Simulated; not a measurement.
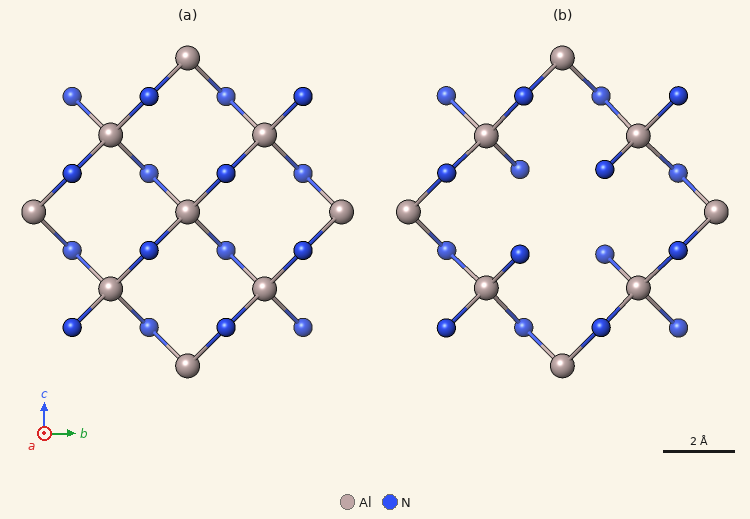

Left: perfect AlN. Right: the same region with one point defect, after relaxing the atoms in a supercell of 64 sites. The picture is a ball-and-stick view of the atoms within 5.4 Å of one point, in a slice 3.4 Å thick across the line of sight, seen along the a axis.

Computed with DFT, PBEsol, PAW, plane waves. (plane-wave cutoff 420 eV; k-point mesh 1 × 1 × 1; mesh shifted by (0.25, 0.25, 0.25); collinear spin) Fermi-Dirac smearing of 0.01 eV. A uniform background neutralises the charged cell. The axes drawn are those of the host's conventional cell.

Q: What kind of defect was made?

A: An aluminium atom is taken out (a vacancy).

The charge state of the cell is −3.

Q: What does the relaxation do around it?

A: Around the empty Al site the host had 4 N at 1.90 Å; after relaxation the nearest atoms are 4 N at 2.08 to 2.09 Å. Of the host's atoms, a nitrogen atom moves furthest from its site, by 0.20 Å. The cell ends without a net magnetic moment.

Limits of the set-up: the cell is charged, on a uniform background, and energies carry no finite-size correction.

The PBEsol relaxation behind this (63 atoms in its input) took 6.1 s (wall time) on one NVIDIA GB300 GPU, with 8 threads of Arm Neoverse V2. The command was `dft run in.yaml --threads 8 --pin off --max-ram 118750MiB --runs-dir r --events-out ev --progress --plain --backend cuda --devices 0,`. The machine was shared, and the program was a development build.
